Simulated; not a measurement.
For Tb in [Xe] 4f9 6s2, the spin moment of the 4f shell is fixed at a series of values. All numbers are computed, not measured: scalar-relativistic Kohn-Sham, PBE, spin-polarised, spherical densities, point nucleus (the in-house radial solver). Wanted, and plotted below: the energy and the exchange splitting.

The energy falls with the moment, to −4.48 eV at M = 5 μB, the largest moment run, in line with Hund's first rule (at fractional spins the functional's fractional-spin error adds to the fall). A fit E = −I M²/4 gives an exchange integral I of about 0.72 eV, and the exchange splitting grows nearly in proportion to M, to 3.57 eV (0.71 eV per μB).

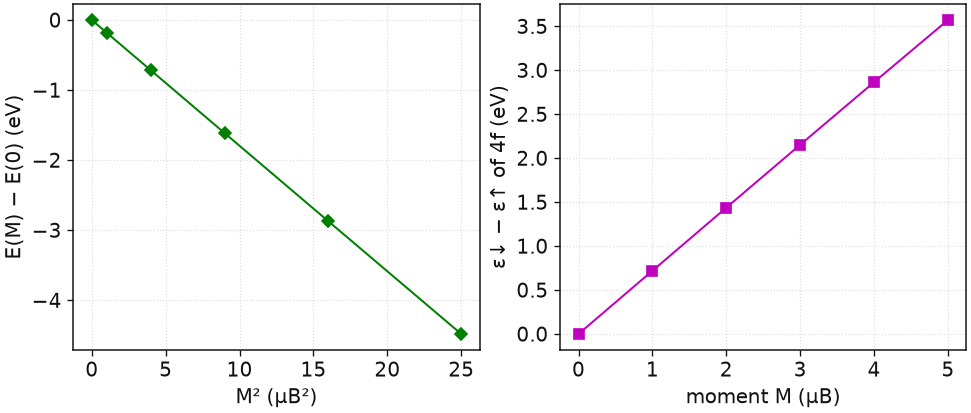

Time and hardware: 6 timed runs behind this needed 0.4 to 0.63 s of wall time each (median 0.41 s), on one thread (processor not recorded).
